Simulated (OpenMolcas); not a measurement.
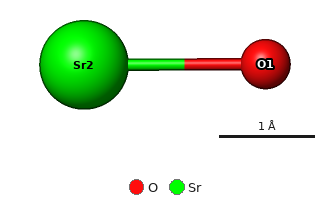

**Figure 1.** The structure (ball-and-stick view, seen on its broad side; atoms are numbered from 1 in the order of the input). Sticks mark near contacts.

**Excited-state calculation of SrO (part 1 of 3)**

The run: excited-state calculation of SrO. Method and program: NEVPT2/ANO-R1, sfX2C (OpenMolcas 26.06).

The geometry comes from this level: PBE0-D4/def2-TZVP.

**Input file**
```
&gateway
  basisset
  O.ANO-R1....
  O1 0.000000 0.000000 0.045510 angstrom
  End of Basis
  basisset
  Sr.ANO-R1....
  Sr2 0.000000 0.000000 1.957660 angstrom
  End of Basis
  ricd
  finite
  rx2c

&seward

&rasscf
  fileorb=$CurrDir/step2.RasOrb
  spin=1
  nactel=2 0 0
  inactive=22
  ras2=2
  ciroot=3 3 1
  orblisting=NoCore
  orbappear=Compact

&caspt2
  sc-nevpt2
  multistate=all
```

Machine: 1 thread of Arm Neoverse V2, 24 GiB of memory available, shared host.

Launched with:
```bash
export MOLCAS_MEM=1860
pymolcas step11.input > step11.log
```

**Log**
```
--- Start Module: gateway ---

                                              &GATEWAY

                       available to each process: 1.9 GB of memory, 1 thread

++    Symmetry information:
      ---------------------

                    Character Table for C1

                             E
                    a        1  x, y, xy, Rz, z, xz, Ry, yz, Rx, I
--

++    Basis set information:
      ----------------------

      Basis set label: O.ANO-R...3S2P1D.

      Electronic valence basis set:
      ------------------
      Associated Effective Charge   8.000000 au
      Associated Actual Charge      8.000000 au
      Nuclear Model: Finite nucleus - Gaussian distribution
        Gaussian exponent, Xi/bohr**(-2):  5.86314E+08

      Shell  nPrim  nBasis  Cartesian Spherical Contaminant
         s      13       3        X
         p       8       2        X
         d       4       1                 X

      Basis set label: SR.ANO-R...5S4P2D.

      Electronic valence basis set:
      ------------------
      Associated Effective Charge  38.000000 au
      Associated Actual Charge     38.000000 au
      Nuclear Model: Finite nucleus - Gaussian distribution
        Gaussian exponent, Xi/bohr**(-2):  2.28394E+08

      Shell  nPrim  nBasis  Cartesian Spherical Contaminant
         s      22       5        X
         p      15       4        X
         d      10       2                 X
--

++    Molecular structure info:
      -------------------------

                    ************************************************
                    **** Cartesian Coordinates / bohr, angstrom ****
                    ************************************************

     Center  Label                x              y              z                     x              y              z
        1      O1               0.000000       0.000000       0.086001              0.000000       0.000000       0.045510
        2      SR2              0.000000       0.000000       3.699441              0.000000       0.000000       1.957660
--

            Nuclear Potential Energy             84.13036216 au

--- Stop Module: gateway /rc=_RC_ALL_IS_WELL_ ---
--- Module gateway spent 1 second ---

--- Start Module: seward ---

                                              &SEWARD

                       available to each process: 1.9 GB of memory, 1 thread

               SEWARD will generate:
                  Multipole Moment integrals up to order  2
                  Kinetic Energy integrals
                  Nuclear Attraction integrals (finite nuclei - Gaussian type)
                  One-Electron Hamiltonian integrals
                  Velocity integrals
                  Relativistic X2C integrals
                  Orbital angular momentum around (  0.0000   0.0000   3.1432 )
                  Velocity quadrupole around (  0.0000   0.0000   3.1432 )
                  Atomic mean-field integrals
                  RI decomposed two-electron repulsion integrals stored Cholesky style
                   - acCD auxiliary basis
                   - CD Threshold:   1.00E-04

                   Integrals are discarded if absolute value <: 1.00E-14
                   Integral cutoff threshold is set to       <: 1.00E-16

            Nuclear Potential Energy             84.13036216 au

      Basis set specifications :
      Symmetry species         a
      Basis functions           41

--- Stop Module: seward /rc=_RC_ALL_IS_WELL_ ---
--- Module seward spent 1 second ---

--- Start Module: rasscf ---

                                              &RASSCF

                       available to each process: 1.9 GB of memory, 1 thread

      Header of the ONEINT file:
      --------------------------

      OrdInt status: non-squared

      Cartesian coordinates in angstrom:
      -----------------------------------------------------
      No.  Label        X            Y            Z
      -----------------------------------------------------
       1   O1         0.00000000   0.00000000   0.04551000
       2   SR2        0.00000000   0.00000000   1.95766000
      -----------------------------------------------------
      Nuclear repulsion energy =   84.13036216

++    Wave function specifications:
      -----------------------------

      Number of closed shell electrons          44
      Number of electrons in active shells       2
      Max number of holes in RAS1 space          0
      Max nr of electrons in RAS3 space          0
      Number of inactive orbitals               22
      Number of active orbitals                  2
      Number of secondary orbitals              17
      Spin quantum number                      0.0
      State symmetry                             1
--

++    Orbital specifications:
      -----------------------

      Symmetry species                           1
                                                 a
      Frozen orbitals                            0
      Inactive orbitals                         22
      Active orbitals                            2
      RAS1 orbitals                              0
      RAS2 orbitals                              2
      RAS3 orbitals                              0
      Secondary orbitals                        17
      Deleted orbitals                           0
      Number of basis functions                 41
--

++    CI expansion specifications:
      ----------------------------

      Number of CSFs                             3
      Number of spin combinations                3
      Number of determinants                     4
      Number of root(s) required                 3
      Root chosen for geometry opt.              3
      CI roots used                              1     2     3
      weights                                0.333 0.333 0.333
      highest root included in the CI            3
      max. size of the explicit Hamiltonian      3
--

++    Optimization specifications:
      ----------------------------

      RASSCF algorithm: LK RI/DF
      Maximum number of macro iterations       200
      Maximum number of SX iterations          100
      Threshold for RASSCF energy            1.000E-08
      Threshold for max MO rotation          1.000E-01
      Threshold for max BLB element          1.000E-04
      Level shift parameter                  5.000E-01
      Make Quasi-Newton update
--

      The MO-coefficients are taken from the file:
      step2.RasOrb
      Title: RASSCF average (pseudo-natural) orbitals

      Total molecular charge    0.00

      ************************************************************************************************************************
      *                                            Wave function control section                                             *
      ************************************************************************************************************************

                                         RASSCF iterations: Energy and convergence statistics
                                         ----------------------------------------------------

          iter iter root      energy       change     param      element    value   shift minimum  type update hh:mm:ss
 Nr of preliminary CI iterations:   1
      Total energies have been shifted. Add                -3000.00 au
        1   1    3    0  -252.04196365    0.00E+00  -5.12E-06   20  27 1 -4.01E-06   0.28   0.00    SX    NO    0:00:00
        2   1    2    0  -252.04196365    9.32E-11  -3.43E-06   23  27 1  2.09E-06   0.28   0.00    SX    NO    0:00:00
        3   1    2    0  -252.04196365   -1.10E-10  -2.37E-06   23  27 1  1.44E-06   0.28   0.00    SX    NO    0:00:00
        4   1    2    0  -252.04196365    2.43E-10  -1.64E-06   23  27 1  9.98E-07   0.28   0.00    SX    NO    0:00:00
      Convergence after  4 iterations
        5   1    2    0  -252.04196365   -8.00E-11  -1.64E-06   23  27 1  6.96E-07   0.28   0.00    SX    NO    0:00:00

      ************************************************************************************************************************
                                                      Wave function printout:
                       occupation of active orbitals, and spin coupling of open shells (u,d: Spin up or down)
      ************************************************************************************************************************

      Note: transformation to natural orbitals
      has been made, which may change the order of the CSFs.

      printout of CI-coefficients larger than  0.05 for root  1
      energy=   -3252.172990
      conf/sym  11     Coeff  Weight
             1  20   0.56547 0.31976
             2  ud  -0.11062 0.01224
             3  02  -0.81732 0.66801

      printout of CI-coefficients larger than  0.05 for root  2
      energy=   -3252.042742
      conf/sym  11     Coeff  Weight
             1  20   0.49231 0.24237
             2  ud  -0.74979 0.56219
             3  02   0.44209 0.19544

      printout of CI-coefficients larger than  0.05 for root  3
      energy=   -3251.910158
      conf/sym  11     Coeff  Weight
             1  20   0.66172 0.43788
             2  ud   0.65236 0.42557
             3  02   0.36953 0.13655

      Natural orbitals and occupation numbers for root  1
      sym 1:   0.649530   1.350470

      Natural orbitals and occupation numbers for root  2
      sym 1:   1.991915   0.008085

      Natural orbitals and occupation numbers for root  3
      sym 1:   1.997983   0.002017

      ************************************************************************************************************************
      *                                                    Final results                                                     *
      ************************************************************************************************************************

++    Final optimization conditions:
      ------------------------------

      Average CI energy                           -3252.04196365
      RASSCF energy for state  3                  -3251.91015829
      Super-CI energy                                -0.00000000
      RASSCF energy change                           -0.00000000
      Max change in MO coefficients               1.995E-06
      Max non-diagonal density matrix element    -1.643E-06
      Maximum BLB matrix element                  6.963E-07
      (orbital pair  23,  27 in symmetry   1)
      Norm of electronic gradient            4.532E-01
--

      Final state energy(ies):
      ------------------------

::    RASSCF root number  1 Total energy:  -3252.17299019
::    RASSCF root number  2 Total energy:  -3252.04274247
::    RASSCF root number  3 Total energy:  -3251.91015829

++    Molecular orbitals:
      -------------------

      Pseudonatural active orbitals and approximate occupation numbers

      MOLECULAR ORBITALS FOR SYMMETRY SPECIES 1: a

      INDEX  ENERGY  OCCUPATION COEFFICIENTS ...
          1 -595.1756    2.0000
                15 SR2    1s     ( 0.9891)  17 SR2    3s     ( 0.1134)
          2  -83.0370    2.0000
                15 SR2    1s     (-0.1437)  16 SR2    2s     ( 0.7737)  17 SR2    3s     ( 0.6137)
          3  -73.5786    2.0000
                20 SR2    2px    ( 0.1135)  24 SR2    2py    ( 0.9934)
          4  -73.5786    2.0000
                20 SR2    2px    (-0.9934)  24 SR2    2py    ( 0.1135)
          5  -73.5784    2.0000
                28 SR2    2pz    ( 0.9999)
          6  -20.5186    2.0000
                 1 O1     1s     ( 1.0000)
          7  -13.8874    2.0000
                16 SR2    2s     (-0.6265)  17 SR2    3s     ( 0.7707)  18 SR2    4s     (-0.1118)
          8  -10.7375    2.0000
                21 SR2    3px    ( 0.9934)  25 SR2    3py    (-0.1134)
          9  -10.7375    2.0000
                21 SR2    3px    ( 0.1134)  25 SR2    3py    ( 0.9934)
         10  -10.7362    2.0000
                29 SR2    3pz    ( 0.9999)
         11   -5.5219    2.0000
                36 SR2    3d0    ( 1.0000)
         12   -5.5207    2.0000
                32 SR2    3d2-   (-0.2272)  40 SR2    3d2+   ( 0.9739)
         13   -5.5207    2.0000
                32 SR2    3d2-   ( 0.9739)  40 SR2    3d2+   ( 0.2272)
         14   -5.5203    2.0000
                34 SR2    3d1-   (-0.2350)  38 SR2    3d1+   ( 0.9720)
         15   -5.5203    2.0000
                34 SR2    3d1-   ( 0.9720)  38 SR2    3d1+   ( 0.2350)
         16   -1.9010    2.0000
                17 SR2    3s     ( 0.1266)  18 SR2    4s     ( 0.9825)
         17   -1.2320    2.0000
                 2 O1     2s     (-0.7683)  18 SR2    4s     ( 0.1267)  30 SR2    4pz    ( 0.4975)
         18   -1.0539    2.0000
                22 SR2    4px    (-0.9924)
         19   -1.0539    2.0000
                26 SR2    4py    ( 0.9924)
         20   -0.9695    2.0000
                 2 O1     2s     ( 0.6280)  30 SR2    4pz    ( 0.8396)
         21   -0.4378    2.0000
                 4 O1     2px    ( 0.4577)   6 O1     2py    (-0.8566)   7 O1     3py    (-0.1266)  26 SR2    4py    ( 0.1032)

         22   -0.4378    2.0000
                 4 O1     2px    ( 0.8566)   5 O1     3px    ( 0.1266)   6 O1     2py    ( 0.4577)  22 SR2    4px    (-0.1032)

         23   -0.0813    1.0000
                 2 O1     2s     (-0.2347)   8 O1     2pz    (-0.5871)   9 O1     3pz    (-0.1392)  18 SR2    4s     ( 0.1546)
                19 SR2    5s     ( 0.8506)  30 SR2    4pz    (-0.2837)  37 SR2    4d0    (-0.2379)
         24   -0.1239    1.0000
                 2 O1     2s     (-0.1778)   3 O1     3s     (-0.1828)   8 O1     2pz    ( 0.6797)   9 O1     3pz    ( 0.1321)
                19 SR2    5s     ( 0.7083)  30 SR2    4pz    ( 0.1954)  31 SR2    5pz    ( 0.1229)  37 SR2    4d0    ( 0.1706)

         25    0.1258    0.0000
                 4 O1     2px    (-0.1585)   6 O1     2py    (-0.1253)  23 SR2    5px    ( 0.8100)  27 SR2    5py    ( 0.6407)

         26    0.1258    0.0000
                 4 O1     2px    ( 0.1253)   6 O1     2py    (-0.1585)  23 SR2    5px    (-0.6407)  27 SR2    5py    ( 0.8100)

--

      Von Neumann Entropy (Root   1) =  0.90949

      Mulliken population analysis for root number:  1
      -----------------------------------------------

++    Molecular charges:
      ------------------

      Mulliken charges per centre and basis function type
      ---------------------------------------------------

                O1      SR2
      1s       2.0000  2.0000
      2s       1.9712  2.0000
      2px      1.9053  2.0000
      2pz      0.8889  2.0000
      2py      1.9053  2.0000
      3s      -0.0525  1.9999
      3px      0.0430  2.0000
      3pz      0.0206  2.0000
      3py      0.0430  2.0000
      4s       0.0000  1.9963
      3d2+    -0.0000  2.0000
      3d1+     0.0015  2.0000
      3d0      0.0042  2.0000
      3d1-     0.0015  2.0000
      3d2-    -0.0000  2.0000
      4px      0.0000  2.0014
      4pz      0.0000  1.9461
      4py      0.0000  2.0014
      5s       0.0000  1.0353
      4d2+     0.0000  0.0000
      4d1+     0.0000  0.0341
      4d0      0.0000  0.1326
      4d1-     0.0000  0.0341
      4d2-     0.0000  0.0000
      5px      0.0000  0.0147
      5pz      0.0000  0.0573
      5py      0.0000  0.0147
      Total    8.7322 37.2678

      N-E     -0.7322  0.7322

      Total electronic charge=   46.000000

      Total            charge=   -0.000000
--

      Expectation values of various properties for root number:  1
      -----------------------------------------------------------

++    Molecular properties:
      ---------------------

      Charge (e):
                      =   -0.0000
      Dipole Moment (debye):
      Origin of the operator (angstrom)=    0.0000    0.0000    1.6633
                   X=  5.1834E-14               Y= -1.1715E-14               Z=  4.5453E+00           Total=  4.5453E+00
      Quadrupole Moment (debye*angstrom):
      Origin of the operator (angstrom)=    0.0000    0.0000    1.6633
                  XX= -2.9475E+01              XY= -6.7047E-14              XZ=  4.2704E-14              YY= -2.9475E+01
                  YZ=  1.3146E-14              ZZ= -3.9433E+01
      In traceless form (debye*angstrom)
                  XX=  4.9788E+00              XY= -1.0057E-13              XZ=  6.4056E-14              YY=  4.9788E+00
                  YZ=  1.9719E-14              ZZ= -9.9576E+00
--

      LoProp population analysis for root number:  1
      -----------------------------------------------

++    LoProp analysis:
      ----------------

++    Static properties:
      ------------------

      LoProp Charges per center

                   O1       SR2
      Nuclear      8.0000  38.0000
      Electronic  -8.9284 -37.0716

      Total       -0.9284   0.9284
--

      Natural Bond Order analysis for root number:  1
```

Run time: the OpenMolcas run behind this (2 atoms in its input) took 4.5 s of wall time on one thread of Arm Neoverse V2. The machine was shared, so the time is rough.
